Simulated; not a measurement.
# H₂ on a two-dimensional sheet of PtS₂ of the 1H type: a line through a two-coordinate scan, part 2 of 3

One line of a two-coordinate grid on H₂ on a two-dimensional sheet of PtS₂ of the 1H type (12 atoms of substrate and one adsorbate in a 2 × 2 cell): height of the H2 axis above the plane of S5 is varied, at distance H13-H14 = 0.919 Å.

DFT PBE+D3(BJ), scalar-relativistic, plane waves, PAW.

**5. The run at (0.919 Å, 1.09 Å)**

The input, input.yaml:

```yaml
crystal:
  lattice:
    - [6.8569277558, 0.0, 0.0]
    - [-3.4284638779, 5.9382736284, 0.0]
    - [0.0, 0.0, 20.8345022645]
  atoms:
    - { symbol: Pt, position: [0.0, 0.0, 0.2600134653] }
    - { symbol: Pt, position: [0.0, 0.5, 0.2600134653] }
    - { symbol: Pt, position: [0.5, 0.0, 0.2600134653] }
    - { symbol: Pt, position: [0.5, 0.5, 0.2600134653] }
    - { symbol: S, position: [0.1666666667, 0.3333333333, 0.3280377029] }
    - { symbol: S, position: [0.1666666667, 0.8333333333, 0.3280377029] }
    - { symbol: S, position: [0.6666666667, 0.3333333333, 0.3280377029] }
    - { symbol: S, position: [0.6666666667, 0.8333333333, 0.3280377029] }
    - { symbol: S, position: [0.1666666667, 0.3333333333, 0.1919892277] }
    - { symbol: S, position: [0.1666666667, 0.8333333333, 0.1919892277] }
    - { symbol: S, position: [0.6666666667, 0.3333333333, 0.1919892277] }
    - { symbol: S, position: [0.6666666667, 0.8333333333, 0.1919892277] }
    - { symbol: H, position: [0.7946436376, 0.7053563624, 0.3803547675] }
    - { symbol: H, position: [0.8720230291, 0.6279769709, 0.3803547675] }
basis:
  ecutwfc: 420
kpoints:
  mp_grid: { grid: [6, 6, 1] }
hamiltonian:
  xc: pbe
  pseudopotentials: { kind: paw, paw: { folder: soft_1 } }
  dispersion: d3bj
scf:
  occupations: { method: gaussian, width: 0.1 }
output:
  forces: true
  eigenvalues: true
efield:
  axis: 3
  dipole_correction: true
  ramp_width: 0.04
```

Launch:

```bash
$ dft run input.yaml --threads 2 --pin off --max-ram 6144MiB --backend cpu --events-out ev --progress --plain --runs-dir out
```

The program printed (excerpt; [...] marks lines left out):

```text
[...]
SCF converged after 11 iterations
Free energy (F): -57346.935067 eV
[...]
E sigma→0 (E₀):  -57346.912325 eV
Entropy (-TS):   -0.045485 eV (-3.249 meV/atom)
Fermi energy:    -0.743055 eV
Dipole field:    D = 0.020271 V/Å  (p = 0.095035 e·Å, saw-weighted, corrected)
Work function:   Φ+ = 4.8239 eV   Φ− = 5.2463 eV
[...]
  atom   2  Pt     0.10046367    -0.05800272     0.19275999
  atom   3  Pt    -0.13360118     0.07713468     0.28008056
  atom   4  Pt    -0.06565809    -0.06520540     0.30759816
  atom   5  S     -0.01246489     0.00719661    -0.06535800
  atom   6  S      0.71261771     0.40879915    -0.32952910
  atom   7  S      0.00227841    -0.82154462    -0.32952910
  atom   8  S     -0.57495140     0.33194835    -0.20918049
[...]
--- Band table (eV; the first three rows and the last of 13) ---
[...]
```

It took 19 s on 2 threads of Intel Xeon 6975P-C (Granite Rapids), shared host; peak memory 1.4 GiB.

From the log: work function 4.82 eV (top face), 5.25 eV (bottom face); dipole along +c 0.095 e·Å per cell.

**6. Changed: preconditioner resta**

Changes to input.yaml since step 5:

```diff
@@ -30,2 +30,3 @@
   occupations: { method: gaussian, width: 0.1 }
+  mixing: { preconditioner: resta }
 output:
```

Launch:

```bash
$ dft run input.yaml --threads 2 --pin off --max-ram 6144MiB --backend cpu --events-out ev --progress --plain --runs-dir out
```

The program printed (excerpt; [...] marks lines left out):

```text
Warning: RAYON_NUM_THREADS=2 ignored (pool sized by the plan → 2); use --threads N
[...]
Pseudopotentials: kind: paw
Pseudopotential: Pt, paw, valence charge 18, recommended cutoff 420 eV (normal), <dir>
Pseudopotential: S, paw, valence charge 6, recommended cutoff 420 eV (normal), <dir>
Pseudopotential: H, paw, valence charge 1, recommended cutoff 420 eV (normal), <dir>
Functional definition: PBE
[...]
Crystal: 14 atoms, lattice volume = 848.346 Å³
[...]
  atom   1  Pt     0.02362379     0.08947121     0.30763089
  atom   2  Pt     0.10047863    -0.05801136     0.19277817
  atom   3  Pt    -0.13359263     0.07712974     0.28008995
  atom   4  Pt    -0.06567245    -0.06519441     0.30763089
  atom   5  S     -0.01245249     0.00718945    -0.06541421
  atom   6  S      0.71262079     0.40881862    -0.32951592
  atom   7  S      0.00226309    -0.82155702    -0.32951592
  atom   8  S     -0.57494755     0.33194612    -0.20919259
[...]
--- Band table (eV; the first three rows and the last of 13) ---
[...]
```

It took 21 s on 2 threads of Intel Xeon 6975P-C (Granite Rapids), shared host; peak memory 1.4 GiB.

| run | ending | energy change | gap (eV) | force (eV/Å) | cycles | time |
| --- | --- | --- | --- | --- | --- | --- |
| step 5 | converged | 0 | 0.00 | 1.67 | 11 | 19 s |
| variant | converged | 0.0 meV/atom | 0.00 | 1.67 | 16 | 21 s |

The changed mixing doesn't alter the result here (within 0.5 meV/atom). Cost: 16 SCF cycles against 11.

**7. Point (0.919 Å, 1.73 Å)**

Changes to input.yaml since step 5:

```diff
@@ -18,4 +18,4 @@
     - { symbol: S, position: [0.6666666667, 0.8333333333, 0.1919892277] }
-    - { symbol: H, position: [0.7946436376, 0.7053563624, 0.3803547675] }
-    - { symbol: H, position: [0.8720230291, 0.6279769709, 0.3803547675] }
+    - { symbol: H, position: [0.7946436376, 0.7053563624, 0.4110730439] }
+    - { symbol: H, position: [0.8720230291, 0.6279769709, 0.4110730439] }
 basis:
@@ -33,2 +33,6 @@
   eigenvalues: true
+  write_density: true
+  write_potential: true
+  elf: true
+  volumetric_format: npy
 efield:
```

Launch:

```bash
$ dft run input.yaml --threads 2 --pin off --max-ram 6144MiB --backend cpu --events-out ev --progress --plain --runs-dir out
```

The program printed:

```text
Warning: RAYON_NUM_THREADS=2 ignored (pool sized by the plan → 2); use --threads N
Engine: dft, x86_64-unknown-linux-gnu
Pseudopotentials: kind: paw
Pseudopotential: Pt, paw, valence charge 18, recommended cutoff 420 eV (normal), <dir>
Pseudopotential: S, paw, valence charge 6, recommended cutoff 420 eV (normal), <dir>
Pseudopotential: H, paw, valence charge 1, recommended cutoff 420 eV (normal), <dir>
Functional definition: PBE
  parameter kappa = 0.804
  parameter beta = 0.06672455060314922
  exchange = pbe_x(kappa = kappa, mu = beta*pi^2/3)
  correlation = pbe_c(beta = beta)
Crystal: 14 atoms, lattice volume = 848.346 Å³
Basis set: ecut = 420 eV, 16605 PW (Γ), exchange–correlation on 96×96×288 points (8 copies of the dense FFT grid, shifted against one another)
Bands: 75, of which v1, the nominal top of the filled ones, is band 61 counted from 1 (60 counted from 0)
Symmetry: 2 space group operations
Space group: Cm (ITA 8), of the structure as read, at distance tolerance 9.5e-5 Å
k-points: 13 of 36 (time reversal used)
Non-local potential: Pt, projectors of the file, l = 0: 3, l = 1: 2, l = 2: 2, l = 3: 1
Non-local potential: S, projectors of the file, l = 0: 2, l = 1: 2, l = 2: 1
Non-local potential: H, projectors of the file, l = 0: 2, l = 1: 1
PAW form: soft (Blöchl's): semilocal exchange-correlation on the pseudo side does not see the compensation charge
PAW one-centre angular grid: Pt, 590 points (default); XC on 64 Gauss nodes
PAW one-centre angular grid: S, 110 points (default); XC on 64 Gauss nodes
PAW one-centre angular grid: H, 110 points (default); XC on 64 Gauss nodes
Initial wavefunctions: pseudopotential atomic-orbital guess
Functional: x = pbe(κ = 0.804, μ = 0.2195149727645171), c = pbe(β = 0.06672455060314922)
SCF iter   1: F=—  HF=-57351.800968 eV  |F-HF|=—  |Δ(HF+E_count)|=         —  Δρ=4.86e-2  dr2=2.70e1  ethr=3.10e-3  p=-0.000 e·Å  D=-1.71e-6 V/Å  ΔV_dip=0.00 eV  dr2_dipole=5.08e-4  V_vac-E_F(+/−)=4.69/4.69 eV  ⟨swp⟩=9.3  Hψ=4990  notcnv=0  defer=3
efield: sawtooth ramp at fractional position 0.7815 (placed from the atoms, in the widest stretch of the axis that holds none; the zero of the levels goes with the place), width 0.0400; the density the first Hamiltonian is built on has a dipole p = -0.000 e·Å; the dipole correction subtracts the counter field D = -1.71e-6 V/Å, which shifts the + side's vacuum level by +0.00 eV against the − side's; the planar-averaged density in the ramp window peaks in size at 5.3e-6 e/Å³
preconditioner: auto → LDOS  [metal: Δε(μ)=0.054 eV  Ē_g=8.088 eV  σ=0.100 eV  W_gap=0.29  n_scr=108 (ndim 8)  ℏωp=12.1 eV  f_vac=0.673  D(μ)=9.98/eV (n_scr^D=50)  β→1.0]
SCF iter   2: F=—  HF=-57348.033959 eV  |F-HF|=—  |Δ(HF+E_count)|=    3.77e0  Δρ=1.64e-2  dr2=2.75e0  ethr=3.10e-3  p=0.106 e·Å  D=2.25e-2 V/Å  ΔV_dip=-0.47 eV  dr2_dipole=4.70e-2  V_vac-E_F(+/−)=4.56/5.03 eV  ⟨swp⟩=3.0  Hψ=2114  notcnv=0  defer=78
SCF iter   3: F=—  HF=-57347.533608 eV  |F-HF|=—  |Δ(HF+E_count)|=   5.00e-1  Δρ=8.61e-3  dr2=8.42e-1  ethr=2.26e-3  p=0.068 e·Å  D=1.44e-2 V/Å  ΔV_dip=-0.30 eV  dr2_dipole=4.00e-5  V_vac-E_F(+/−)=4.93/5.24 eV  ⟨swp⟩=3.0  Hψ=1950  notcnv=0  defer=78
SCF iter   4: F=—  HF=-57347.252347 eV  |F-HF|=—  |Δ(HF+E_count)|=   2.81e-1  Δρ=1.30e-3  dr2=2.74e-2  ethr=6.90e-4  p=0.059 e·Å  D=1.27e-2 V/Å  ΔV_dip=-0.26 eV  dr2_dipole=5.74e-5  V_vac-E_F(+/−)=4.89/5.15 eV  ⟨swp⟩=3.7  Hψ=2193  notcnv=0  defer=78
SCF iter   5: F=—  HF=-57347.248674 eV  |F-HF|=—  |Δ(HF+E_count)|=   3.67e-3  Δρ=2.84e-4  dr2=1.01e-3  ethr=2.24e-5  p=0.061 e·Å  D=1.31e-2 V/Å  ΔV_dip=-0.27 eV  dr2_dipole=5.97e-5  V_vac-E_F(+/−)=4.91/5.19 eV  ⟨swp⟩=2.5  Hψ=1554  notcnv=0  defer=78
SCF iter   6: F=—  HF=-57347.249082 eV  |F-HF|=—  |Δ(HF+E_count)|=   4.08e-4  Δρ=7.97e-5  dr2=9.00e-5  ethr=8.24e-7  p=0.060 e·Å  D=1.27e-2 V/Å  ΔV_dip=-0.27 eV  dr2_dipole=4.19e-6  V_vac-E_F(+/−)=4.93/5.19 eV  ⟨swp⟩=2.2  Hψ=1469  notcnv=0  defer=78
SCF iter   7: F=—  HF=-57347.248926 eV  |F-HF|=—  |Δ(HF+E_count)|=   1.56e-4  Δρ=2.55e-5  dr2=1.03e-5  ethr=7.38e-8  p=0.060 e·Å  D=1.28e-2 V/Å  ΔV_dip=-0.27 eV  dr2_dipole=5.48e-8  V_vac-E_F(+/−)=4.93/5.19 eV  ⟨swp⟩=2.5  Hψ=1709  notcnv=0  defer=78
SCF iter   8: F=—  HF=-57347.248931 eV  |F-HF|=—  |Δ(HF+E_count)|=   4.66e-6  Δρ=9.28e-6  dr2=1.34e-6  ethr=8.48e-9  p=0.060 e·Å  D=1.28e-2 V/Å  ΔV_dip=-0.27 eV  dr2_dipole=6.00e-8  V_vac-E_F(+/−)=4.93/5.19 eV  ⟨swp⟩=2.7  Hψ=1760  notcnv=0  defer=78
SCF iter   9: F=—  HF=-57347.248933 eV  |F-HF|=—  |Δ(HF+E_count)|=   1.79e-6  Δρ=2.87e-6  dr2=1.05e-7  ethr=1.10e-9  p=0.060 e·Å  D=1.28e-2 V/Å  ΔV_dip=-0.27 eV  dr2_dipole=2.73e-11  V_vac-E_F(+/−)=4.93/5.19 eV  ⟨swp⟩=2.0  Hψ=1404  notcnv=0  defer=78
SCF iter  10: F=-57347.248933 eV  HF=-57347.248933 eV  |F-HF|=8.47e-8  |Δ(HF+E_count)|=   9.35e-8  Δρ=8.75e-7  dr2=9.52e-9  ethr=8.20e-11  p=0.060 e·Å  D=1.28e-2 V/Å  ΔV_dip=-0.27 eV  dr2_dipole=3.98e-10  V_vac-E_F(+/−)=4.93/5.19 eV  ⟨swp⟩=25.0  Hψ=8991  notcnv=0
SCF 1 converged in 10 iterations: F = -57347.248933 eV  dr2 = 9.52e-9
WARN: The output density's exchange-correlation potential varies sharply where the density is thin. Do not read a vacuum level from v_tot or v_xc, or from such a field of the output density. On a cell that repeats whose density bears no net charge and no dipole along the vacuum's axis use v_es (v_loc + v_h of the components); under efield.dipole_correction with no amplitude use v_es + v_field, which holds any external_charges[].barrier, or the levels of the report's work_function block, which leave it out; under a non-zero efield.amplitude the vacuum is tilted and has no level; on a cell that repeats and bears such a dipole with no correction it is tilted too, and efield.dipole_correction with no amplitude gives each side of its ramp a level where efield: is served; in a cell that repeats whose density bears a net charge (total_charge, or a fill off its count) it is curved and has none; of a slab under crystal.periodic whose density bears no net charge use v_es, which has a level on each side, short of where the two are joined; of another it falls or rises all the way out and has none; of a slab beside external_charges read slab_vacuum_level instead, which it has where they leave it neutral. The grid or the basis barely resolves most such structure, and the values can differ between equally converged runs; as a rule a tighter scf.convergence.dr2_threshold does not remove it. Where the density itself ripples (under the LDA too) a higher basis.ecutwfc lessens it. The files hold the spikes' plane waves up to the density's cutoff. Files: v_tot_of_output_density and the like, and their columns of v_z.tsv (output.write_potential); v_xc_of_output_density and the like, and their columns of v_comp_z.tsv (output.write_potential_components). Measured: with its Gaussian average of σ = 0.25 Å subtracted twice, the exchange-correlation potential is over 0.1 eV at 25 of the grid points where the equally averaged density (valence and model cores) is under 1e-3 e/Å³, and 0.148 eV at the most among them, at an averaged density of 6.2e-8 e/Å³. The input density's (outcome.potential() and, of a run that writes arrays, v_tot and v_xc) is over 0.1 eV, so measured, at 42 points of its own thin density, 0.119 eV at the most. See output.write_potential in the manual, Limitations
SCF converged after 10 iterations
Free energy (F): -57347.248933 eV
Harris-Foulkes:  -57347.248933 eV  (|F-HF|=8.47e-8)
Internal energy: -57347.216412 eV  (E = F + TS)
E sigma→0 (E₀):  -57347.232673 eV
Entropy (-TS):   -0.032521 eV (-2.323 meV/atom)
Fermi energy:    -0.762390 eV
Dipole field:    D = 0.012792 V/Å  (p = 0.059972 e·Å, saw-weighted, corrected)
Work function:   Φ+ = 4.9262 eV   Φ− = 5.1927 eV
Levels:          The Fermi level and band energies are counted from a zero that moves with the ramp; work functions are not
--- Per-component energies (eV) ---
  E_band       = -2686.086850
  E_kinetic    = 3241.789534
  E_local      = -87013.331662  (includes V_loc(G=0)·N_el)
  E_nonlocal   = 1094.035250
  E_hartree    = 41547.470227
  E_xc         = -1647.898336
  E_vxc        = -1756.435546  (∫ρ·V_xc dr)
  E_paw        = -42804.119273  (= ΣΔE_a)
  E_vpaw       = -1348.368869  (= ΣTr[D̂ρ^β])
  E_aug_tail   = 0.002671  (compensation charges beyond the density's cutoff)
  E_efield     = 0.000384  (sawtooth field / dipole correction)
  E_vefield    = 1.270180  (∫n·V_field dr)
  E_ewald      = 28238.439074
  E_disp       = -3.604282  (pairwise vdW)
  E_smearing   = -0.032521  (= −TS)
  E_closure    = -0.000000  (closes the sum)
  Σ components = -57347.248933   (vs F -57347.248933, Δ=0.00e0)
--- Forces (eV/Å), atoms counted from 1 ---
  atom   1  Pt     0.00115003     0.10414941     0.22433258
  atom   2  Pt     0.07952537    -0.04591399     0.19462438
  atom   3  Pt    -0.02040921     0.01178326     0.33276871
  atom   4  Pt    -0.08962102    -0.05307066     0.22433258
  atom   5  S     -0.00568081     0.00327982    -0.04083728
  atom   6  S      0.53840714     0.29349048    -0.30757921
  atom   7  S      0.01503336    -0.61301950    -0.30757921
  atom   8  S     -0.49788401     0.28745347    -0.26461158
  atom   9  S      0.00239921    -0.00138519     0.03983392
  atom  10  S     -0.01305353    -0.01782731    -0.14432424
  atom  11  S      0.00891214     0.02021834    -0.14432424
  atom  12  S      0.02937550    -0.01695995    -0.17759469
  atom  13  H      2.50070004    -1.44377984     0.16716174
  atom  14  H     -2.54885564     1.47158249     0.20384018
  max |Σ_I F_I| component: 4.36e-5 eV/Å
--- Band table (eV; the first three rows and the last of 13) ---
  k-point 0: bands = ["-100.1744", "-100.0512", "-100.0473", "-100.0470", "-54.5932", "-54.4676", "-54.4623", "-54.4606", "-54.1979", "-54.1940", "-54.0952", "-54.0897", "-54.0890", "-54.0778", "-54.0676", "-54.0661", "-16.0761", "-14.7238", "-14.7169", "-14.6712", "-14.1815", "-13.7169", "-13.7088", "-13.6701", "-8.1592", "-7.8914", "-7.8907", "-7.6911", "-6.6096", "-6.5077", "-6.4605", "-6.3961", "-6.3900", "-6.3829", "-6.3756", "-6.3737", "-6.3734", "-6.2096", "-6.2095", "-5.7387", "-5.4849", "-5.4842", "-4.4808", "-4.4755", "-4.4646", "-3.8453", "-3.8305", "-3.8224", "-3.6529", "-3.6465", "-3.4825", "-3.1907", "-2.7649", "-2.7593", "-2.7459", "-2.4045", "-2.3933", "-2.3740", "-2.3458", "-0.4877", "-0.4760", "-0.0987", "-0.0945", "0.0984", "0.2093", "0.2919", "0.5492", "0.5685", "0.5828", "2.4496", "2.6449", "2.6979", "2.8710", "3.8473", "4.0351"]
  k-point 1: bands = ["-100.1744", "-100.0512", "-100.0473", "-100.0470", "-54.5932", "-54.4676", "-54.4622", "-54.4608", "-54.1976", "-54.1936", "-54.0939", "-54.0896", "-54.0883", "-54.0784", "-54.0686", "-54.0672", "-15.9992", "-14.8201", "-14.7262", "-14.6867", "-14.1531", "-13.7413", "-13.7117", "-13.6735", "-8.0703", "-7.7995", "-7.7958", "-7.6113", "-6.8913", "-6.8168", "-6.4600", "-6.4031", "-6.3591", "-6.3431", "-6.3389", "-6.3151", "-6.1295", "-6.0278", "-5.9489", "-5.7331", "-5.5598", "-5.4875", "-4.6702", "-4.5526", "-4.5483", "-4.1196", "-4.0903", "-4.0766", "-3.6631", "-3.6107", "-3.4707", "-3.2681", "-3.0001", "-2.9832", "-2.4345", "-2.3029", "-2.1849", "-2.0174", "-1.9654", "-0.6664", "-0.4031", "-0.3473", "-0.2384", "0.0101", "0.0853", "0.1429", "0.4367", "0.5277", "0.5325", "2.8152", "2.8705", "2.9405", "3.1021", "3.9521", "4.1479"]
  k-point 2: bands = ["-100.1744", "-100.0512", "-100.0472", "-100.0470", "-54.5932", "-54.4675", "-54.4620", "-54.4611", "-54.1972", "-54.1928", "-54.0923", "-54.0876", "-54.0860", "-54.0802", "-54.0729", "-54.0682", "-15.7810", "-15.1043", "-14.7350", "-14.6983", "-14.0738", "-13.8321", "-13.7070", "-13.6713", "-7.8664", "-7.5799", "-7.5742", "-7.4199", "-7.1320", "-7.0833", "-6.5695", "-6.4888", "-6.3142", "-6.2802", "-6.2087", "-6.2015", "-5.9020", "-5.8914", "-5.7530", "-5.6393", "-5.5616", "-5.3694", "-5.0902", "-4.9669", "-4.9175", "-4.3612", "-4.3543", "-4.3099", "-3.6744", "-3.6675", "-3.5992", "-3.1750", "-3.1325", "-3.1068", "-2.4143", "-1.8231", "-1.7216", "-1.6494", "-1.5872", "-0.9179", "-0.8309", "-0.6420", "-0.3117", "-0.2571", "-0.1602", "-0.1423", "0.3190", "0.4357", "0.5312", "3.3704", "3.5058", "3.5559", "3.7041", "4.1967", "4.4632"]
  k-point 12: bands = ["-100.1744", "-100.0512", "-100.0473", "-100.0470", "-54.5932", "-54.4672", "-54.4627", "-54.4606", "-54.1962", "-54.1933", "-54.0914", "-54.0852", "-54.0819", "-54.0817", "-54.0803", "-54.0673", "-15.4759", "-15.4429", "-14.7343", "-14.7076", "-13.9743", "-13.9397", "-13.6984", "-13.6737", "-7.7404", "-7.4519", "-7.4122", "-7.2965", "-7.2134", "-7.1749", "-6.7225", "-6.6194", "-6.3214", "-6.1411", "-6.0521", "-6.0122", "-5.9683", "-5.9662", "-5.6062", "-5.5513", "-5.5127", "-5.3919", "-5.3297", "-5.2933", "-5.0867", "-4.4106", "-4.3992", "-4.1000", "-4.0373", "-3.7099", "-3.6648", "-3.1711", "-3.1335", "-2.8081", "-2.7423", "-1.5272", "-1.4708", "-1.3844", "-1.2841", "-1.1705", "-1.1349", "-0.8252", "-0.6645", "-0.4243", "-0.2572", "0.0944", "0.1477", "0.4783", "0.5350", "3.4128", "3.9333", "4.0598", "4.0990", "4.3270", "4.7817"]
```

It took 23 s on 2 threads of Intel Xeon 6975P-C (Granite Rapids), shared host; peak memory 1.5 GiB.

This gives work function 4.93 eV (top face), 5.19 eV (bottom face); dipole along +c 0.060 e·Å per cell.

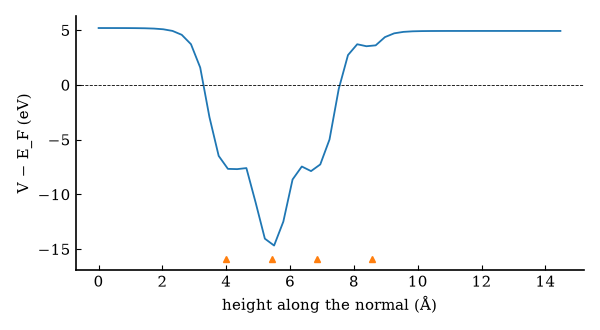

Plane-averaged electrostatic potential energy of an electron across the slab, counted from the Fermi level; triangles mark the atomic planes. The flat parts are the vacuum levels.

The maps below are laid out on this run's own conventional cell (a, b, c = 11.877, 6.857, 20.835 Å).

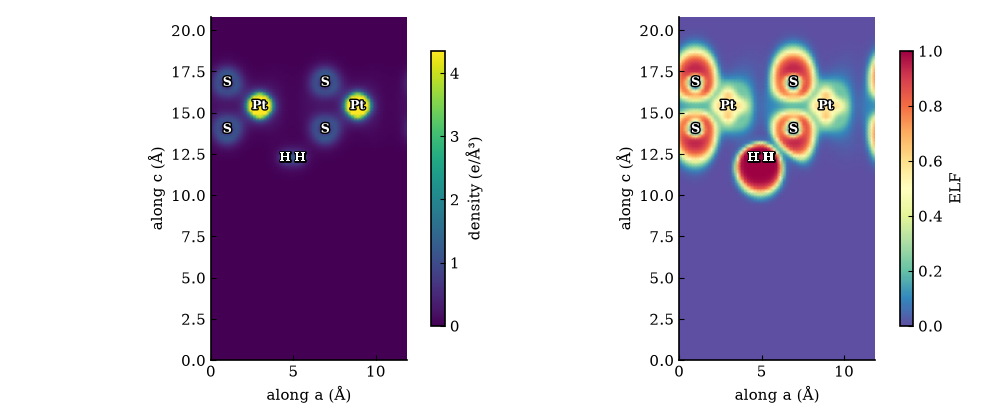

Density (left) and ELF (right) in a lattice plane of the grid's cell (edges 11.88 and 20.83 Å, at 0.250 of the third edge), which holds Pt and S and H. Only atoms in the plane are labelled; the density scale stops at 4.35 e/Å³. Both are smooth fields of the valence electrons: close to the nuclei they are not physical.

Maxima of ELF outside the ion cores: 1.00 at H; 0.94 beside S, off the lines to its neighbours, 0.8 Å from S; 0.87 on the S–Pt line, 0.8 Å from S.

**8. Grid point (0.919 Å, 2.05 Å)**

Changes to input.yaml since step 7:

```diff
@@ -18,4 +18,4 @@
     - { symbol: S, position: [0.6666666667, 0.8333333333, 0.1919892277] }
-    - { symbol: H, position: [0.7946436376, 0.7053563624, 0.4110730439] }
-    - { symbol: H, position: [0.8720230291, 0.6279769709, 0.4110730439] }
+    - { symbol: H, position: [0.7946436376, 0.7053563624, 0.4264321821] }
+    - { symbol: H, position: [0.8720230291, 0.6279769709, 0.4264321821] }
 basis:
@@ -33,6 +33,2 @@
   eigenvalues: true
-  write_density: true
-  write_potential: true
-  elf: true
-  volumetric_format: npy
 efield:
```

Launch:

```bash
$ dft run input.yaml --threads 2 --pin off --max-ram 6144MiB --backend cpu --events-out ev --progress --plain --runs-dir out
```

The program printed (excerpt; [...] marks lines left out):

```text
[...]
SCF converged after 10 iterations
Free energy (F): -57347.354542 eV
[...]
E sigma→0 (E₀):  -57347.338348 eV
Entropy (-TS):   -0.032386 eV (-2.313 meV/atom)
Fermi energy:    -0.801494 eV
Dipole field:    D = 0.007698 V/Å  (p = 0.036090 e·Å, saw-weighted, corrected)
Work function:   Φ+ = 5.0218 eV   Φ− = 5.1821 eV
[...]
  atom   2  Pt     0.05279579    -0.03048166     0.10859154
  atom   3  Pt    -0.00361804     0.00208888     0.20161223
  atom   4  Pt    -0.06347565    -0.03407557     0.11878991
  atom   5  S     -0.00524165     0.00302627    -0.02697941
  atom   6  S      0.34042575     0.18222261    -0.21079856
  atom   7  S      0.01240346    -0.38592865    -0.21079856
  atom   8  S     -0.32441803     0.18730283    -0.19207596
[...]
--- Band table (eV; the first three rows and the last of 13) ---
[...]
```

Wall time 17 s (2 threads of Intel Xeon 6975P-C (Granite Rapids), shared host); peak memory 1.4 GiB.

Read from this run: work function 5.02 eV (top face), 5.18 eV (bottom face); dipole along +c 0.036 e·Å per cell.

[end of part 2 of 3]
